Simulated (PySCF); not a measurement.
# NMR shielding calculation, with input and output: C$_{7}$H$_{9}$FO

C$_{7}$H$_{9}$FO, computed with GIAO PBE0/ANO-RCC-VDZP NMR shielding, non-relativistic, gas phase (PySCF 2.14.0).

The run did not end well. The geometry comes from this level: GFN2-xTB.

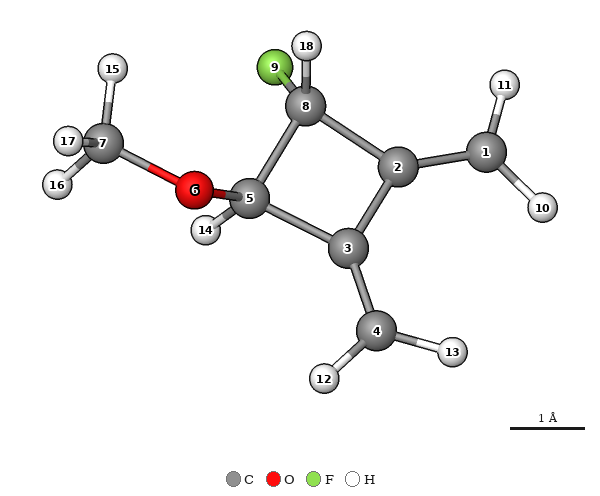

Fig. 1: The structure (ball-and-stick view, seen at a tilt; atoms are numbered from 1 in the order of the input). Bond lengths as drawn: C–C 1.32 to 1.55 Å, C–F 1.37 Å, C–H 1.08 to 1.10 Å and C–O 1.40 to 1.41 Å.

### Input file
```
{"job": {"kind": "nmr", "xc": "PBE0", "basis": "ANO-RCC-VDZP", "pop": false, "scf": {"max_cycle": 1}}, "charge": 0, "multiplicity": 1}
C     -2.621801    -1.115984    -0.518376
C     -1.413255    -0.590516    -0.408243
C     -0.853661     0.762951    -0.421896
C     -1.343306     1.984025    -0.293486
C      0.556410     0.221421    -0.564523
O      1.482873     0.715356     0.356135
C      2.776825     0.184796     0.187004
C     -0.030389    -1.194493    -0.308363
F      0.291183    -2.155146    -1.237553
H     -3.494739    -0.494169    -0.617690
H     -2.771013    -2.182140    -0.527048
H     -0.698892     2.845543    -0.297531
H     -2.398746     2.153761    -0.166814
H      0.934321     0.302754    -1.595733
H      2.783839    -0.904428     0.303387
H      3.178808     0.435269    -0.802232
H      3.396168     0.637076     0.958734
H      0.216619    -1.599757     0.677813
```

The first line tells a small driver script what to run in PySCF; the rest is the geometry in Å.

Hardware: 1 CPU thread, shared host.

Command:
```bash
OMP_NUM_THREADS=1 python <driver script> task.json out
```

### What the program printed
```
final grid: 149616 points
cycle   1  E = -446.6703237471  dE =  1.400e+00  |g| = 6.918e-01  |ddm| = 5.903e+00
SCF not converged, last energy = -446.6703237471
```

### What the run reported

- outcome: not converged
- total energy: −446.670324 hartree
- HOMO: −7.74 eV
- LUMO: −3.54 eV
- dipole moment: 0.22 D
- wall time: 7.6 s
- peak memory: 0.76 GiB

Some settings of this run were drawn to be unusual or wrong. The run did not converge. At least one of its steps failed, so the values that rest on that step are not results.

Hardware: one thread of Arm Neoverse V1. The machine was shared with other jobs.
